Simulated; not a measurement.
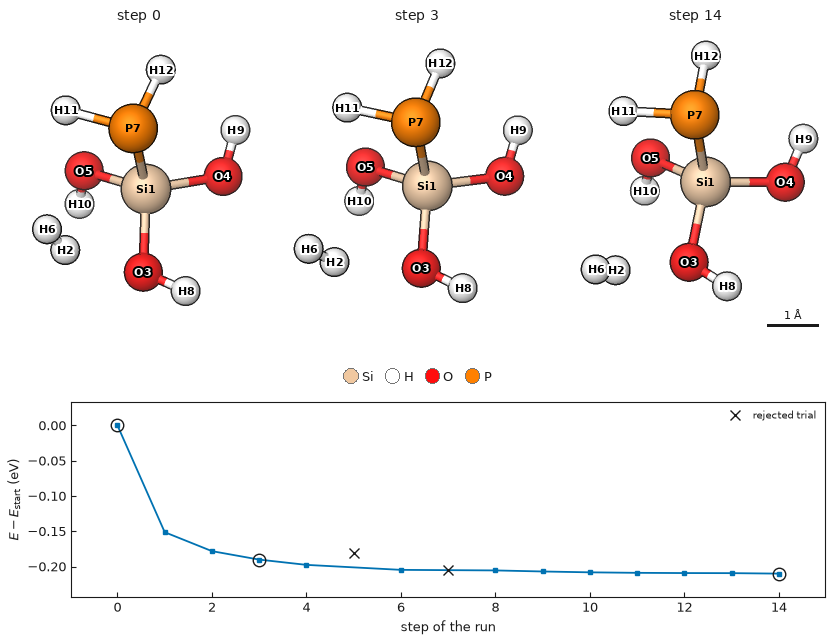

Frames of a relaxation of SiPH$_{7}$O$_{3}$, marked on the history of the run. The picture is a ball-and-stick view, seen from a free direction.

The run was meant to prepare an end point of a later path (reaction) calculation, from a guessed geometry; whether the relaxed structure still is that end point isn't judged here.

The calculation used UKS PBE0-D4/cc-pVDZ. Set-up: collinear spin; force threshold 0.03 eV/Å; at most 50 steps.

Q: What happens along the run?

A: The largest move after the best rigid fit is that of H6, 1.01 Å. By element the largest moves are H 1.01 Å, O 0.39 Å, P 0.33 Å, Si 0.20 Å. Some distances before and after: H2–H6 0.704 → 0.764 Å, Si1–P7 2.203 → 2.250 Å. Bond angles that change, for instance: O3–Si1–P7 115.3° → 112.5°. Among other motions, groups turn about Si1–P7 by about 25°. The energy falls by 0.210 eV in 12 accepted moves (14 points after the start). The largest force component goes from 2 to 0.012 eV/Å. The line search rejected the trial steps at points 5, 7 of the run, counted from 0. The forces were under the threshold at step 9 (counted from 0), but the run went on from there. The run took 72 s on 4 threads of Arm Neoverse N1, with other jobs on the host, peak memory 0.39 GiB. From step 0 to 3: H6 moves most (0.58 Å), energy −0.190 eV. From step 3 to 14: H6 moves most (0.53 Å), energy −0.020 eV.

```csv
step,"E − E(0), eV","largest force component, eV/Å",note
0,0.0000,2.0473,
1,-0.1513,0.1802,
2,-0.1782,0.1486,
3,-0.1902,0.1010,
4,-0.1976,0.1885,
5,-0.1804,0.7902,rejected
6,-0.2047,0.0741,
7,-0.2044,0.0689,rejected
8,-0.2055,0.0438,
9,-0.2070,0.0185,
10,-0.2082,0.0515,
11,-0.2089,0.1301,
12,-0.2092,0.0622,
13,-0.2094,0.0509,
14,-0.2100,0.0120,
```

Limits of the set-up: the start holds two separate molecules, 2.3 Å apart at their closest, whose relative position is a soft coordinate.
